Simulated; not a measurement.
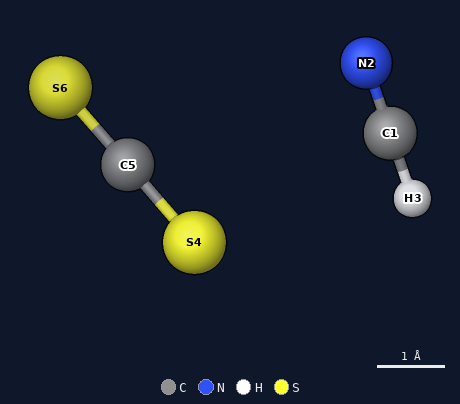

Starting structure of C2HNS2 (coarse preliminary run). The picture is a ball-and-stick view, seen face on.

Theory: RKS PBE-D4/def2-SVP.

The input:
```yaml
crystal:
  periodic: [false, false, false]
  atoms:
    - {symbol: C, position_ang: [-0.006600, -0.009000, -1.990500]}
    - {symbol: N, position_ang: [-1.100700, 0.212300, -1.769700]}
    - {symbol: H, position_ang: [1.011000, -0.215500, -2.195200]}
    - {symbol: S, position_ang: [1.290800, 0.207000, 1.102200]}
    - {symbol: C, position_ang: [0.029100, 0.004300, 1.982700]}
    - {symbol: S, position_ang: [-1.223600, -0.199100, 2.870500]}
basis:
  gaussian: {orbitals: def2-SVP}
hamiltonian: {xc: pbe, dispersion: d4}
relax: {f_tol: 0.03, max_steps: 250}
```

Run as
```bash
dft run in.yaml --threads 4 --pin off --events-out ev --progress --plain --max-ram 9574MiB
```

> Predict the outcome.

S6 moves most after the best rigid fit: 0.84 Å. By element the largest moves are S 0.84 Å, H 0.40 Å, N 0.40 Å, C 0.31 Å. Among the contacts that change: C1–N2 1.138 → 1.168 Å, C1–H3 1.058 → 1.087 Å, C5–S6 1.549 → 1.565 Å. After 10 accepted moves (11 points after the start) the energy has fallen by 3.22 kcal/mol. Largest force component: 3.7 eV/Å at the start, 0.002 eV/Å at the end. The line search rejected the trial step at point 10 of the run, counted from 0. Cost: 7.5 s on 4 threads of Arm Neoverse V2 (shared host).

Final geometry:

```xyz
6

C    -0.1668   -0.0048   -1.7233
N    -1.3191   -0.0220   -1.5357
H     0.9084    0.0103   -1.8817
S     1.7247    0.0513    1.3704
C     0.1912    0.0054    1.7210
S    -1.3384   -0.0401    2.0493
```

The end point in the same view:

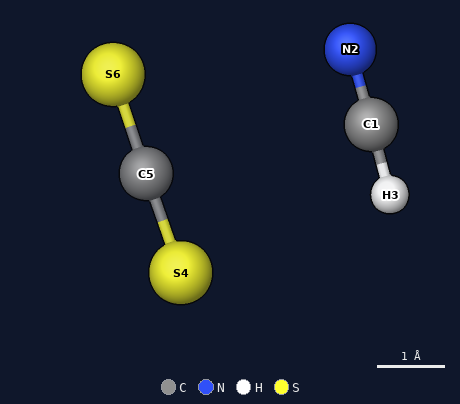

Limits of the set-up: the start holds two separate molecules, 3.3 Å apart at their closest, whose relative position is a soft coordinate.
